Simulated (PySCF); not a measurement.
**C$_{5}$H$_{5}$B (SMILES BC#CC#CC): density, localisation and related maps**

```xyz
11

B    -2.7959    0.5991    2.4961
C    -1.6598    0.3588    1.5503
C    -0.7268    0.1579    0.7706
C     0.3049   -0.0620   -0.0909
C     1.2298   -0.2583   -0.8634
C     2.3227   -0.4943   -1.7812
H    -2.9798    1.7007    2.9570
H    -3.5307   -0.3106    2.7994
H     2.8503   -1.4289   -1.5330
H     1.9443   -0.5879   -2.8117
H     3.0518    0.3309   -1.7604
```

Geometry: PBE0-D3(BJ)/def2-SVP.

The calculation used PBE0/pcSseg-1, SCF density, gas phase, non-relativistic (PySCF 2.14.0).

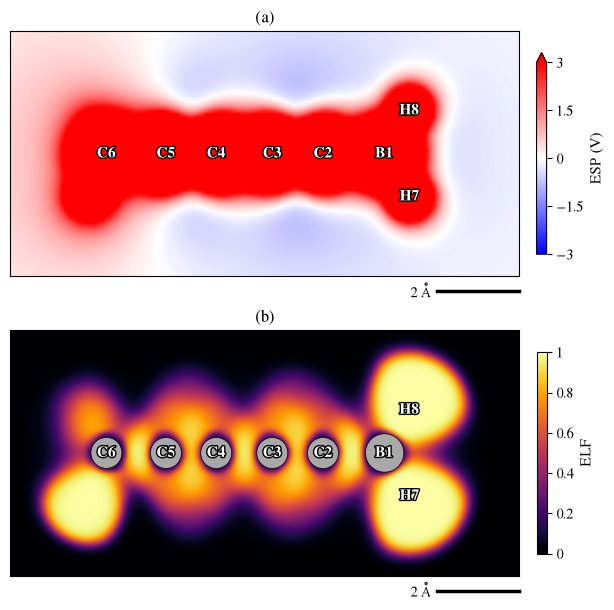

Figure 1. (a) electrostatic potential; (b) electron localisation function on the plane of atoms H7, B1 and H8. Grey discs cover the atomic cores in the ELF map.

What do the fields say about this system?

Answer. Atoms in the plane: B, C and H.
C–C (1.22 Å): the ELF peaks at about 0.85 between the atoms; a short, multiple covalent bond.
C–B (1.50 Å): the ELF peaks at about 0.95 between the atoms; localised, covalent bonding.
C–C (1.36 Å): the ELF peaks at about 0.95 between the atoms: a covalent bond.
B–H (1.21 Å): the ELF climbs to about 1 towards the hydrogen, as it does in any bond to H (an ordinary covalent bond to hydrogen).
In this plane, outside the dense part of the molecule, the potential is most negative (−0.7 V) near C2.

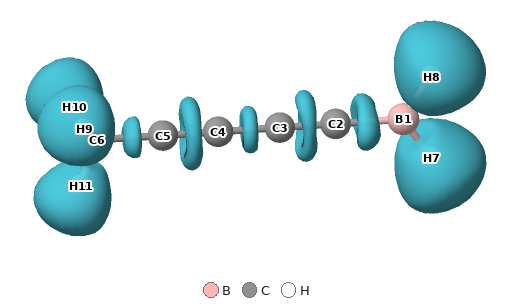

Figure 2. Isosurface of the electron localisation function at 0.85 (cyan), seen at a tilt. Core shells and regions of very low density are left out.

Identify the bonds, lone pairs and shells in this picture.

Answer. At this value the surface marks out one region between bonded B–C atoms (shared pairs), four regions between bonded C–C atoms (shared pairs) and five regions around hydrogen nuclei.

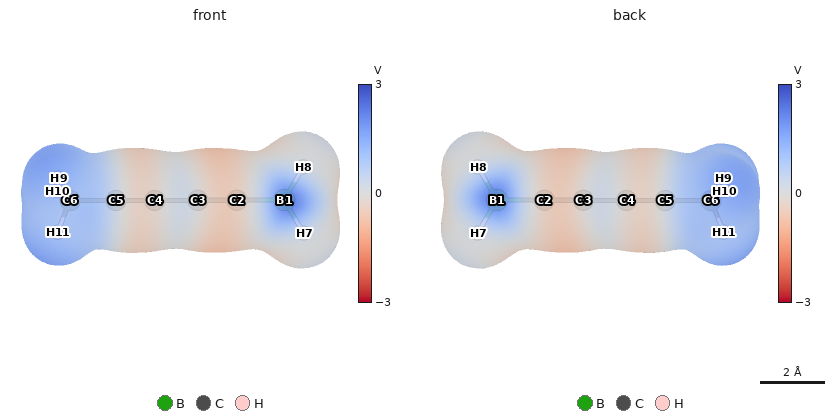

Figure 3. The electrostatic potential painted on the density surface at 0.004 e/bohr³, seen from the front and from behind; red is negative and blue positive.

Which sites attract a positive test charge, and which a negative one?

Answer. A positive charge is drawn to the negative regions and a negative charge to the positive ones. The most negative region (about −0.7 V, or −16 kcal/mol for a unit charge) lies over C2 and C3, the most positive (about +2.1 V, or +48 kcal/mol for a unit charge) over B1.

What dipole moment does the calculation give?

Answer. Its dipole moment is 3.14 D.

Run time: the PBE0/pcSseg-1 NMR shielding run behind this (11 atoms in its input) took 14 s of wall time on one thread of Arm Neoverse V2, with a peak memory of 0.61 GiB. The host was shared with other jobs, which can slow a run.
